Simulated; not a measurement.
# BCl2FH2O2: the cost of one run

Program: an electronic-structure code, Gaussian basis. Level of theory: PBE0-D4, def2-SVP first, then def2-TZVP. These are calculated values, not measurements.

153 further runs of the same task are left out: 1 that didn't finish, 152 set aside as unsound or not needed. Runs told in other sessions of the task aren't counted.

**1. Starting geometry**

The guess: 8 atoms, charge 0, spin multiplicity 1.

Atoms are counted from 1 here; the program's logs count them from 0.

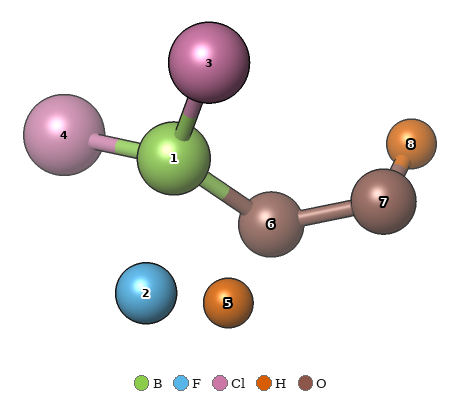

As it starts; boron green, fluorine blue, chlorine pink, hydrogen orange, oxygen brown; atoms are numbered from 1 in the order of the file.

As a file:

```tsv
atom	x (Å)	y (Å)	z (Å)
B1	-0.70290	-0.32640	-0.29560
F2	0.40070	-0.59720	-1.67500
Cl3	-0.77770	-1.77600	0.64710
Cl4	-2.11440	0.44450	-0.94790
H5	0.88730	0.24500	-0.97370
O6	0.35890	0.72020	0.08910
O7	1.19450	0.43840	1.19910
H8	0.75350	0.85160	1.95700
```

Distances that are to change: B1–O6 1.54 Å, F2–H5 1.20 Å, B1–F2 1.79 Å, H5–O6 1.28 Å.

**2. Relaxing the guess with the reacting distances held**

hold/in.yaml

```yaml
crystal:
  periodic: [false, false, false]
  atoms:
    - {symbol: B, position_ang: [-0.702900, -0.326400, -0.295600]}
    - {symbol: F, position_ang: [0.400700, -0.597200, -1.675000]}
    - {symbol: Cl, position_ang: [-0.777700, -1.776000, 0.647100]}
    - {symbol: Cl, position_ang: [-2.114400, 0.444500, -0.947900]}
    - {symbol: H, position_ang: [0.887300, 0.245000, -0.973700]}
    - {symbol: O, position_ang: [0.358900, 0.720200, 0.089100]}
    - {symbol: O, position_ang: [1.194500, 0.438400, 1.199100]}
    - {symbol: H, position_ang: [0.753500, 0.851600, 1.957000]}
basis:
  gaussian: {orbitals: def2-SVP}
hamiltonian: {xc: pbe0, dispersion: d4}
relax: {f_tol: 0.04, max_steps: 150, escape_saddle: false, constraints: [{distance: [0, 5]}, {distance: [1, 4]}, {distance: [0, 1]}, {distance: [4, 5]}]}
```

Started as:

```bash
$ dft run in.yaml --threads 8 --pin off --events-out ev --progress --plain --max-ram 19148MiB
```

**Question.** How long does this run take on 8 threads of Intel Xeon 6975P-C, shared host?

About 4.5 s.
